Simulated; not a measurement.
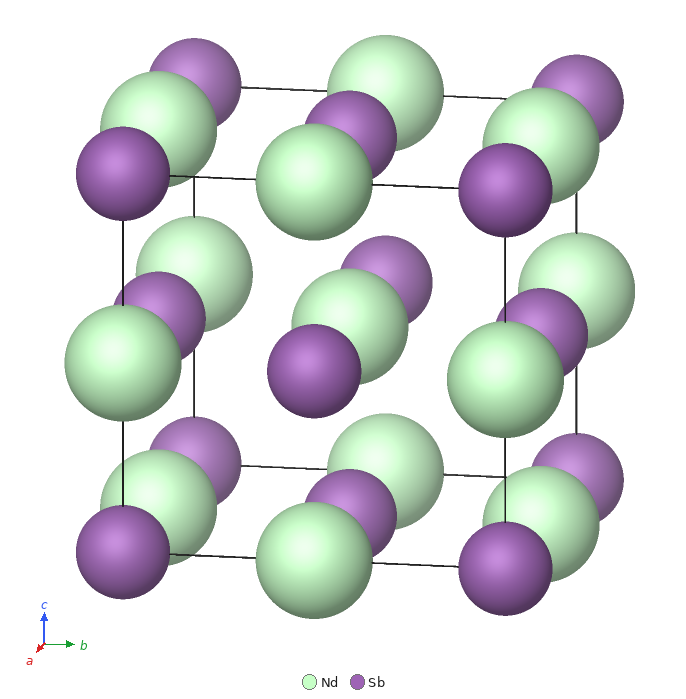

The figure gives a spheres-only picture of the atoms, viewed slightly off an axis. Atoms at the boundary of the conventional unit cell (the box) are drawn once for each face, edge or corner they touch.

The lattice constants are a = 6.33 Å, b = 6.33 Å, c = 6.33 Å, α = 90.00°, β = 90.00°, γ = 90.00°.

Q: Count the atoms and give the formula.

A: NdSb. The cell holds 4 Nd, 4 Sb, counting shared atoms by their share.

Q: What kind of lattice is this?

A: Face-centred cubic.

Q: Which space group does it belong to?

A: Fm-3m (No. 225), with Nd on 4b and Sb on 4a.

Q: What is the name of this structure type?

A: Rock salt (NaCl type).

Starting structure: a structure type known for this compound. Earlier steps of the study, as a rule a relaxation of our own, may have changed the cell and positions, so they can lie some per cent off the listed ones. It went into a calculation with the program.

The PBE+U single point behind this (2 atoms in its input) took 2.8 s (wall time) on 4 threads of Arm Neoverse V1, with a peak memory of 0.49 GiB. The host was shared, and the program was a development build.
